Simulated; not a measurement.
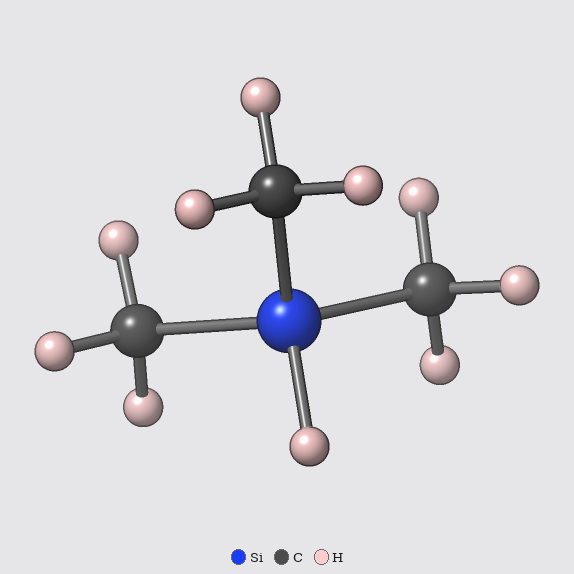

Simulated data, not a measurement (program: the program).

A ball-and-stick model of a molecule. Every bond is drawn as one stick, whatever its order.

Description:

The molecule is C₃H₁₀Si. The point group is C3v. Coordination: 1 Si tetrahedral; 3 C tetrahedral.

Timing: the PBE0-D4/def2-TZVP relaxation behind this (14 atoms in its input) took 4.3 s of wall time on 8 threads of Arm Neoverse V1. The host was shared, so the time is rough. The program was a development build.
